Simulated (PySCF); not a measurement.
C₆H₇P₃ (SMILES C=Cc1pcpc(C)p1)

```yaml
atoms:
  - { symbol: C, position_ang: [-3.5004, -0.4511, 0.2531] }
  - { symbol: C, position_ang: [-2.2687, -0.8916, 0.0105] }
  - { symbol: C, position_ang: [-1.0477, -0.0985, 0.0661] }
  - { symbol: P, position_ang: [-1.2149, 1.6051, 0.4375] }
  - { symbol: C, position_ang: [0.3879, 2.2447, 0.4434] }
  - { symbol: P, position_ang: [1.9822, 1.6307, 0.1813] }
  - { symbol: C, position_ang: [1.7793, -0.0642, -0.1801] }
  - { symbol: C, position_ang: [3.0709, -0.7968, -0.4651] }
  - { symbol: P, position_ang: [0.3692, -1.0760, -0.2735] }
  - { symbol: H, position_ang: [-3.6937, 0.5756, 0.5210] }
  - { symbol: H, position_ang: [-4.3538, -1.1039, 0.1910] }
  - { symbol: H, position_ang: [-2.1236, -1.9358, -0.2513] }
  - { symbol: H, position_ang: [0.3945, 3.3093, 0.6737] }
  - { symbol: H, position_ang: [3.7717, -0.6839, 0.3623] }
  - { symbol: H, position_ang: [3.5507, -0.3948, -1.3582] }
  - { symbol: H, position_ang: [2.8887, -1.8597, -0.6230] }
```

Geometry: GFN2-xTB.

The calculation used PBE0/pcSseg-1, SCF density, gas phase, non-relativistic in PySCF.

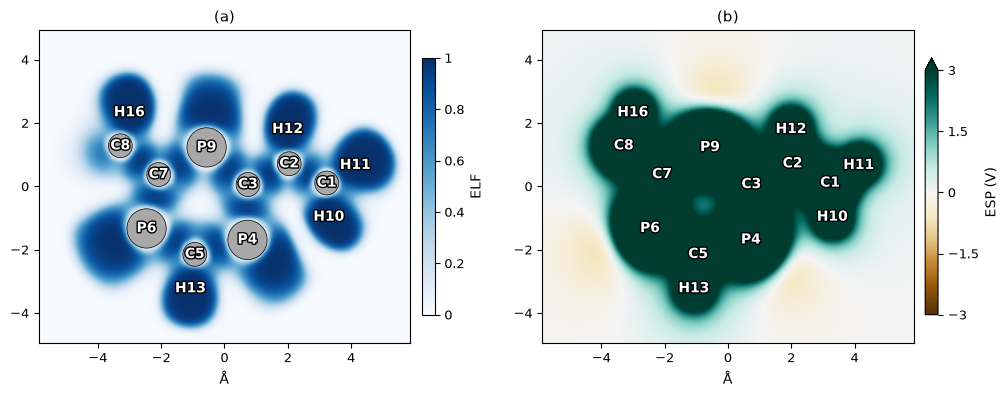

Figure 1. (a) ELF; (b) electrostatic potential on the plane of atoms P6, C7 and P9. Grey discs cover the atomic cores in the ELF map.

### What do the fields say about this system?

Atoms in the plane: C, P and H. C–C (1.33 Å): the ELF peaks at about 0.95 between the atoms; a short, multiple covalent bond. C–P (1.73 Å): the ELF peaks at about 0.95 between the atoms, as expected for a covalent bond. C–H (1.08 Å): the ELF climbs to about 1 towards the hydrogen, as it does in any bond to H: a covalent bond by its length. C–C (1.46 Å): the ELF peaks at about 0.95 between the atoms (a covalent bond). C–C (1.51 Å): the ELF peaks at about 0.95 between the atoms; a covalent bond. The ELF also peaks beside P4, P6 and P9, away from the bonds: lone-pair regions. In this plane, outside the dense part of the molecule, the potential is most negative (−0.6 V) near P6.

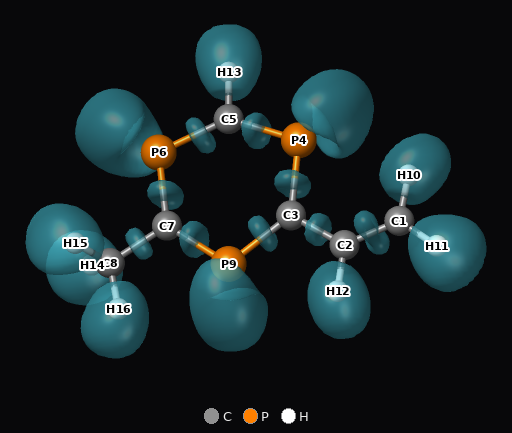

Figure 2. Isosurface of the ELF at 0.85 (cyan), seen at a tilt. Only the valence region is drawn (cores and ρ < 0.01 e/Å³ removed).

### Describe the localisation domains.

The ELF exceeds this value in three regions between bonded C–C atoms (shared pairs), six regions between bonded C–P atoms (shared pairs), seven regions around hydrogen nuclei and three lobes on P, pointing away from the bonds (lone pairs).

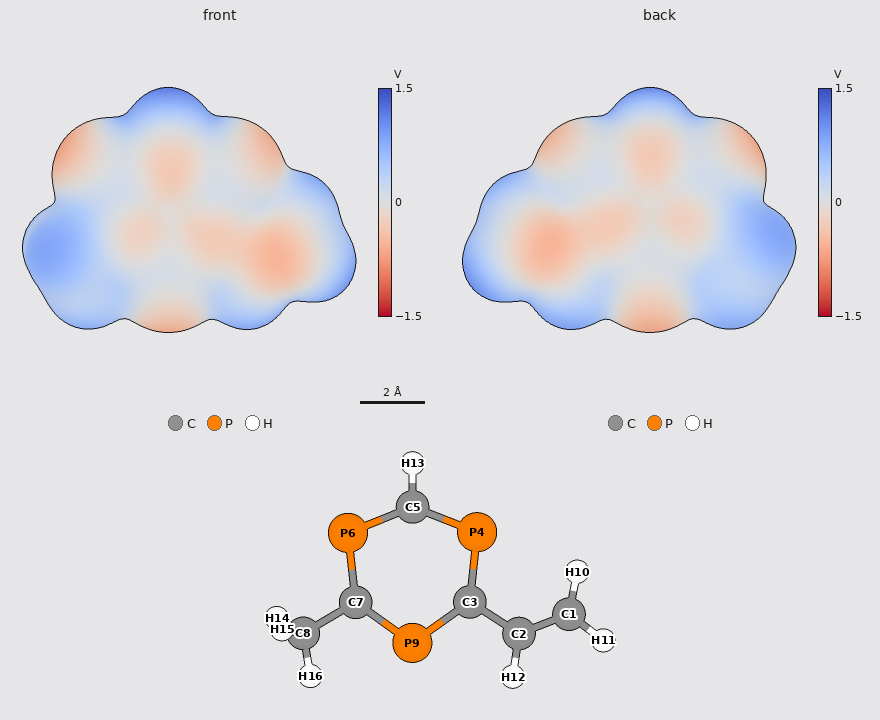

Figure 3. The electrostatic potential painted on the density surface at 0.002 e/bohr³, seen from the front and from behind; the colour scale runs from red (negative) to blue (positive). The bare structure is drawn below in the same view.

### Describe the electrostatic potential map.

The most negative region (about −0.6 V, or −14 kcal/mol for a unit charge) lies over P6 and P9, the most positive (about +1.0 V, or +23 kcal/mol for a unit charge) over H13.

Cost: the PBE0/pcSseg-1 NMR shielding run behind this (16 atoms in its input) took 50 s on one thread of Arm Neoverse V1, with a peak memory of 0.95 GiB. The host was shared with other jobs, which can slow a run.
